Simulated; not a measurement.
# ZrN/MoSe₂/TaC, plane by plane

A film of MoSe₂ between ZrN and TaC, with empty space beyond the electrodes. The atoms were relaxed with PBE with D3(BJ) dispersion.

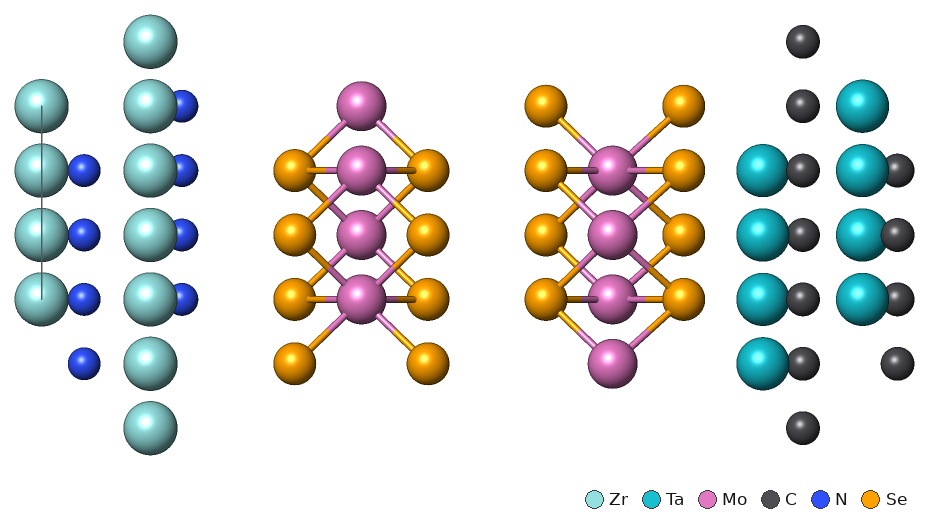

Left to right the picture shows four planes of ZrN, six planes that each hold Mo or Se, and four planes of TaC. From its first to its last plane the MoSe₂ film measures 9.82 Å. Next to it the electrodes' nearest planes stand 2.85 Å away on the left and 2.00 Å on the right. To share one net in the plane, the materials are stretched (+) or compressed (−) along the interface: MoSe₂ by −1.4 % and TaC by +2.7 %.

| plane | atoms | distance to the next (Å) |
| --- | --- | --- |
| 1 | 1 Zr | 1.08 |
| 2 | 1 N | 1.67 |
| 3 | 1 Zr | 0.79 |
| 4 | 1 N | 2.85 |
| 5 | 1 Se | 1.69 |
| 6 | 1 Mo | 1.68 |
| 7 | 1 Se | 2.98 |
| 8 | 1 Se | 1.68 |
| 9 | 1 Mo | 1.80 |
| 10 | 1 Se | 2.00 |
| 11 | 1 Ta | 1.01 |
| 12 | 1 C | 1.50 |
| 13 | 1 Ta | 0.88 |
| 14 | 1 C |  |

Cost of the run (relaxation of atoms, PBE+D3(BJ), ZrTaMoCSe2N, 14 atoms, k-mesh 8×8×1, cutoff 420 eV): 1.7 min of wall time on 4 threads of Arm Neoverse V2, shared host.
